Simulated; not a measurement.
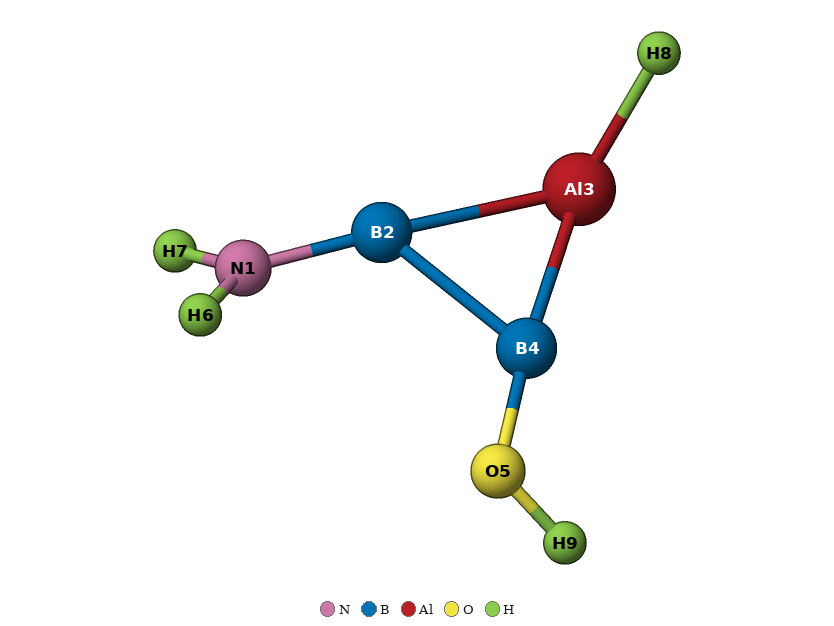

Sticks follow a distance rule. Harmonic vibrations computed with RKS PBE0-D4/def2-TZVP at a stationary point of the same level.

Question: Minimum or transition state?

Answer: A minimum: no imaginary frequency, and the lowest mode lies at 109 cm⁻¹.

Question: How many vibrational modes are there, and where do they lie?

Answer: 21 modes: 109, 156, 211, 324, 364, 391, 446, 522, 537, 556, 564, 606, 938, 987, 1375, 1424, 1617, 1867, 3574, 3662, 3829 cm⁻¹.

Run time: the PBE0-D4/def2-TZVP vibrational analysis behind this (9 atoms in its input) took 2.8 min of wall time on 2 threads of Intel Xeon Platinum 8488C. The host was shared, and the program was a development build.
